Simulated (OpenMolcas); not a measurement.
# C2H4F2 (1,2-difluoroethane), step by step

We compute the energy (HF/ANO-RCC-MB), then the energy (CASSCF(4,4)/ANO-RCC-VDZ), then the energy (CASPT2(4,4)/ANO-RCC-VDZ) of C2H4F2 (1,2-difluoroethane). 

Program for the calculation: OpenMolcas 26.06.

### Step 1. The molecule

The species is C2H4F2 (8 atoms), meant as a singlet with charge 0. As SMILES, `FCCF`. The coordinates come from a GFN2-xTB relaxation. This is one conformer, not always the lowest.

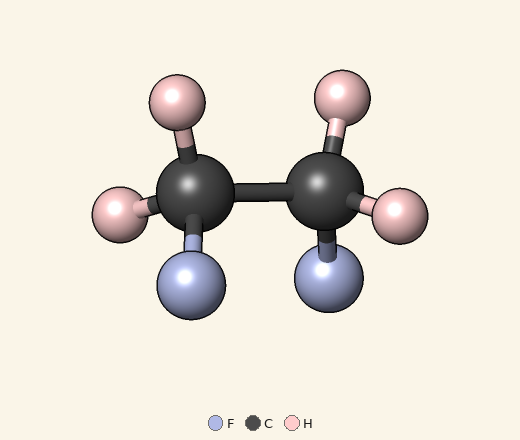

The structure, seen from a chosen angle (fluorine light blue, carbon dark grey, hydrogen pink).

### Step 2. The energy at HF/ANO-RCC-MB (DKH2) (run 1)

step1.input reads:

```
* C2H4F2 Hartree-Fock
>>> EXPORT MOLCAS_PRINT=2

&GATEWAY
 Coord
 8
 bohr
 F     -2.30882958     1.48133741     1.88396246
 C     -0.21918933     1.37936779     0.35821648
 C      0.41899008    -1.34051502    -0.32745174
 F     -0.94350246    -2.11707907    -2.38751778
 H     -0.64781701     2.47958524    -1.33934339
 H      1.33303171     2.24193328     1.41701113
 H      2.41573139    -1.50849278    -0.83660065
 H     -0.04841478    -2.61615574     1.23172349
 Basis=ANO-RCC-MB
 Group=NoSym

&SEWARD

&SCF
 PrOrbitals=0
```

The run is started by

```sh
export MOLCAS_MEM=1860
pymolcas step1.input > step1.log
```

Output:

```text
--- Start Module: gateway ---
[...]
--- Stop Module: gateway /rc=_RC_ALL_IS_WELL_ ---
--- Start Module: seward ---
[...]
      Basis functions           24
--- Stop Module: seward /rc=_RC_ALL_IS_WELL_ ---
[...]
--- Start Module: scf ---
[...]
       Convergence after   9 Iterations
[...]
::    Total SCF energy                               -276.9651053212
[...]
      Total spin, S                                     0.0000000000
[...]
      Total electronic charge=   34.000000
      Total            charge=   -0.000000
[...]
      Dipole Moment (debye):
      Origin of the operator (angstrom)=   -0.4513   -0.0882   -0.0699
                   X=  2.5998E+00               Y=  5.0791E-01               Z=  4.0237E-01           Total=  2.6793E+00
      Quadrupole Moment (debye*angstrom):
[...]
--- Stop Module: scf /rc=_RC_ALL_IS_WELL_ ---
[...]
```

Run time: 2.2 s. Hardware: 1 thread of Arm Neoverse V2, shared host; peak memory 0.38 GiB.

### Step 3. The energy at CASSCF(4,4)/ANO-RCC-VDZ (DKH2, RICD fitting) (run 2)

step2.inp reads:

```
&gateway
 coord
 8
 bohr
 F     -2.30882958     1.48133741     1.88396246
 C     -0.21918933     1.37936779     0.35821648
 C      0.41899008    -1.34051502    -0.32745174
 F     -0.94350246    -2.11707907    -2.38751778
 H     -0.64781701     2.47958524    -1.33934339
 H      1.33303171     2.24193328     1.41701113
 H      2.41573139    -1.50849278    -0.83660065
 H     -0.04841478    -2.61615574     1.23172349
 basis
 ANO-RCC-MB
 group
 NoSym

&seward

&rasscf
 fileorb
 $CurrDir/step1.ScfOrb
 alter
 3
 1 9 17
 1 18 21
 1 19 24
 spin
 1
 nactel
 4 0 0
 inactive
 15
 ras2
 4
 orblisting
 Nothing
>>> COPY $Project.RunFile RUNFIL1
>>> COPY $Project.RasOrb INPORB

&gateway
 coord
 8
 bohr
 F     -2.30882958     1.48133741     1.88396246
 C     -0.21918933     1.37936779     0.35821648
 C      0.41899008    -1.34051502    -0.32745174
 F     -0.94350246    -2.11707907    -2.38751778
 H     -0.64781701     2.47958524    -1.33934339
 H      1.33303171     2.24193328     1.41701113
 H      2.41573139    -1.50849278    -0.83660065
 H     -0.04841478    -2.61615574     1.23172349
 basis
 ANO-RCC-VDZ
 group
 NoSym
 ricd

&seward
>>> COPY $Project.RunFile RUNFIL2

&expbas

&rasscf
 fileorb
 $Project.ExpOrb
 spin
 1
 nactel
 4 0 0
 inactive
 15
 ras2
 4
 orblisting
 Nothing
 orbappear
 Compact
```

The run is started by

```sh
export MOLCAS_MEM=1860
pymolcas step2.inp > step2.log
```

Output:

```text
--- Start Module: gateway ---
[...]
--- Stop Module: gateway /rc=_RC_ALL_IS_WELL_ ---
[...]
      Basis functions           24
[...]
      Number of active orbitals                  4
[...]
      Spin quantum number                      0.0
[...]
      Active orbitals                            4
[...]
      Number of CSFs                            20
[...]
      Number of root(s) required                 1
[...]
 ###    WARNING: Large orbital rotation.                                     ###
 ###############################################################################
      Molecular orbital  17 of symmetry 1 MO space 2  weight is    0.409487
[...]
      Convergence after 11 iterations
[...]
      printout of CI-coefficients larger than  0.05 for root  1
      energy=    -276.994274
      conf/sym  1111     Coeff  Weight
             1  2200  -0.99082 0.98173
             6  2020   0.05052 0.00255
            10  udud   0.09456 0.00894
            14  0202   0.05096 0.00260
      Natural orbitals and occupation numbers for root  1
      sym 1:   1.980890   1.982395   0.019021   0.017694
      ************************************************************************************************************************
      *                                                    Final results                                                     *
[...]
::    RASSCF root number  1 Total energy:   -276.99427372
[...]
      Basis functions           44
[...]
--- Start Module: expbas ---
[...]
--- Stop Module: expbas /rc=_RC_ALL_IS_WELL_ ---
--- Start Module: rasscf ---
[...]
      Convergence after 11 iterations
[...]
      Natural orbitals and occupation numbers for root  1
      sym 1:   1.979907   1.980997   0.020143   0.018953
      ************************************************************************************************************************
      *                                                    Final results                                                     *
[...]
::    RASSCF root number  1 Total energy:   -277.16751098
[...]
      Total electronic charge=   34.000000
      Total            charge=   -0.000000
[...]
      Dipole Moment (debye):
      Origin of the operator (angstrom)=   -0.4513   -0.0882   -0.0699
                   X=  3.4021E+00               Y=  6.6460E-01               Z=  5.2619E-01           Total=  3.5061E+00
      Quadrupole Moment (debye*angstrom):
[...]
--- Stop Module: rasscf /rc=_RC_ALL_IS_WELL_ ---
[...]
```

It took 4.5 s on 1 thread of Arm Neoverse V2, shared host; peak memory 0.38 GiB.

### Step 4. A single-point energy at CASPT2(4,4)/ANO-RCC-VDZ (DKH2, RICD fitting, ipea shift 0.25 Eh, pt2 variant SS) (run 3)

step3.inp reads:

```
&GATEWAY
 Coord
 8
 bohr
 F     -2.30882958     1.48133741     1.88396246
 C     -0.21918933     1.37936779     0.35821648
 C      0.41899008    -1.34051502    -0.32745174
 F     -0.94350246    -2.11707907    -2.38751778
 H     -0.64781701     2.47958524    -1.33934339
 H      1.33303171     2.24193328     1.41701113
 H      2.41573139    -1.50849278    -0.83660065
 H     -0.04841478    -2.61615574     1.23172349
 Basis=ANO-RCC-VDZ
 Group=NoSym
 RICD

&SEWARD

&RASSCF
 FileOrb=$CurrDir/step2.RasOrb
 Spin=1
 Nactel=4 0 0
 Inactive=15
 Ras2=4
 OrbListing=Nothing
 OrbAppear=Compact

&CASPT2
 Imaginary=0.2
```

The run is started by

```sh
export MOLCAS_MEM=1860
pymolcas step3.inp > step3.log
```

Output:

```text
--- Start Module: gateway ---
[...]
--- Stop Module: gateway /rc=_RC_ALL_IS_WELL_ ---
[...]
      Basis functions           44
[...]
--- Start Module: rasscf ---
[...]
      Number of active orbitals                  4
[...]
      Spin quantum number                      0.0
[...]
      Active orbitals                            4
[...]
      Number of CSFs                            20
[...]
      Number of root(s) required                 1
[...]
      Convergence after  4 iterations
[...]
      printout of CI-coefficients larger than  0.05 for root  1
      energy=    -277.167511
      conf/sym  1111     Coeff  Weight
             1  2200  -0.99023 0.98055
             6  2020   0.05187 0.00269
            10  udud   0.09785 0.00958
            14  0202   0.05163 0.00267
      Natural orbitals and occupation numbers for root  1
      sym 1:   1.979907   1.980997   0.020143   0.018953
      ************************************************************************************************************************
      *                                                    Final results                                                     *
[...]
::    RASSCF root number  1 Total energy:   -277.16751098
[...]
      Total electronic charge=   34.000000
      Total            charge=   -0.000000
[...]
      Dipole Moment (debye):
      Origin of the operator (angstrom)=   -0.4513   -0.0882   -0.0699
                   X=  3.4021E+00               Y=  6.6461E-01               Z=  5.2620E-01           Total=  3.5061E+00
      Quadrupole Moment (debye*angstrom):
[...]
--- Stop Module: rasscf /rc=_RC_ALL_IS_WELL_ ---
--- Start Module: caspt2 ---
[...]
      E2 (Variational):          -0.3773300655
      Total energy:            -277.5448410457
[...]
      Reference weight:           0.89055
[...]
::    CASPT2 Root  1     Total energy:   -277.54484105
[...]
--- Stop Module: caspt2 /rc=_RC_ALL_IS_WELL_ ---
[...]
```

Run time: 2.2 s. Hardware: 1 thread of Arm Neoverse V2, shared host; peak memory 0.082 GiB.

### Step 5. What came out

```
                                                      quantity          value
                            run 1, HF/ANO-RCC-MB: total energy  -276.96511 Eh
                           run 1, HF/ANO-RCC-MB: dipole moment         2.68 D
                             run 1, HF/ANO-RCC-MB: HOMO energy      -14.76 eV
                             run 1, HF/ANO-RCC-MB: LUMO energy        9.76 eV
                           run 1, HF/ANO-RCC-MB: HOMO–LUMO gap       24.52 eV
                  run 2, CASSCF(4,4)/ANO-RCC-VDZ: total energy  -277.16751 Eh
run 2, CASSCF(4,4)/ANO-RCC-VDZ: dipole moment (CASSCF density)         3.51 D
                  run 3, CASPT2(4,4)/ANO-RCC-VDZ: total energy  -277.54484 Eh
run 3, CASPT2(4,4)/ANO-RCC-VDZ: dipole moment (CASSCF density)         3.51 D
```

**Reading.** Mulliken charges (run 1, HF/ANO-RCC-MB) run from -0.32 on F1 to +0.20 on H5; they depend strongly on the basis.
